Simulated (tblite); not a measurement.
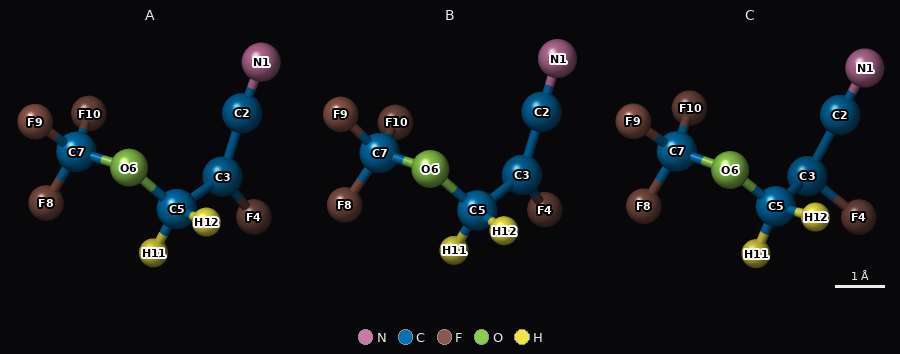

3 geometries from one relaxation of C4H2F4NO (multiplicity 2), in shuffled order. The picture is a ball-and-stick view, seen at a tilt.

Method: GFN2-xTB geometry optimisation, gas phase in tblite 0.8.0. 

Order the frames from highest to lowest energy.

C, A, B. They are steps 0, 9, 74, at +120.1 kJ/mol, +11.9 kJ/mol relative to the last. After 74 geometry steps the energy has fallen by 120.1 kJ/mol. The largest move after the best rigid fit is that of F4, 0.48 Å. Largest moves by element: F 0.48 Å, C 0.46 Å, H 0.42 Å, N 0.27 Å, O 0.06 Å. Near-neighbour distances that change, for instance: C2–C3 1.498 → 1.372 Å, C5–O6 1.356 → 1.430 Å, C7–F9 1.388 → 1.320 Å, C3–F4 1.393 → 1.337 Å. Among the angles between lasting bonds that change: C2–C3–C5 108.0° → 124.9°, C2–C3–F4 103.7° → 119.7°, F4–C3–C5 105.6° → 115.4°.

Run time: the GFN2-xTB geometry optimisation behind this (12 atoms in its input) took 0.39 s of wall time on one thread of Arm Neoverse V1, with a peak memory of 0.18 GiB. The host was shared with other jobs.
